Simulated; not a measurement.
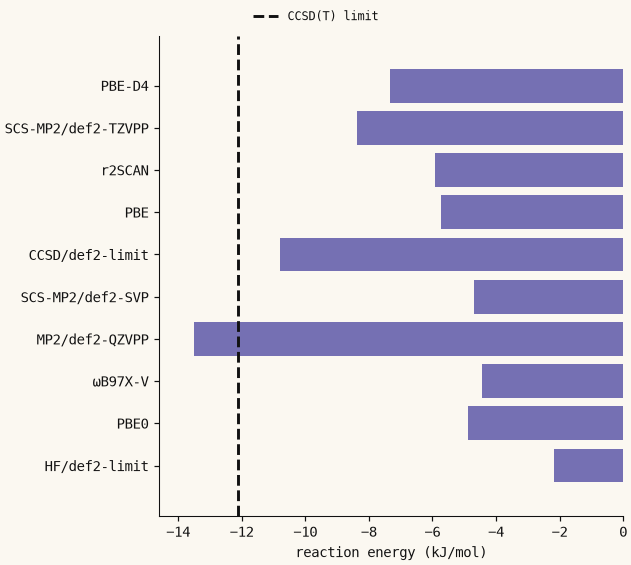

Electronic reaction energy of CHBrCl₂ (ClC(Cl)Br) + HI (I) → CHCl₂I (ClC(Cl)I) + HBr (Br) (SMILES in brackets) at several levels (functionals in def2-TZVPP unless a basis is named), isolated molecules at PBE0-D4 triple-zeta geometries, minima by their frequencies, no zero-point or thermal terms. The line is frozen-core CCSD(T) at the basis limit (MP2 extrapolated from triple and quadruple zeta, plus CCSD(T) less MP2 in a smaller set). No dispersion term is added to r2SCAN, PBE and PBE0. The distance of SCS-MP2/def2-TZVPP, SCS-MP2/def2-SVP and MP2/def2-QZVPP to the limit includes basis error. Core potentials past Kr. The limit lies 5.8 kJ/mol from CCSD(T)/def2-TZVPP, so the line itself is uncertain by a part of that.

### What do zero-point energy and temperature add?

Zero-point change 0.8 kJ/mol; at 298.15 K and 1 bar the CCSD(T) limit plus thermal terms gives an enthalpy of reaction of −11.0 and a free energy of −11.2 kJ/mol (harmonic PBE0-D4 modes, ideal gas).

### Give the values.

```csv
level,kJ/mol,less CCSD(T) limit
PBE-D4,−7.3,4.8
SCS-MP2/def2-TZVPP,−8.4,3.7
r2SCAN,−5.9,6.2
PBE,−5.7,6.4
CCSD/def2-limit,−10.8,1.3
SCS-MP2/def2-SVP,−4.7,7.4
MP2/def2-QZVPP,−13.5,−1.4
ωB97X-V,−4.4,7.7
PBE0,−4.9,7.3
HF/def2-limit,−2.2,9.9
CCSD(T) limit,−12.1,0.0
```

Note: no scalar relativity up to krypton; outer-core shells are correlated without core-valence functions, which makes the correlated values less sure; spin-orbit coupling is left out, and with I it can shift these values.
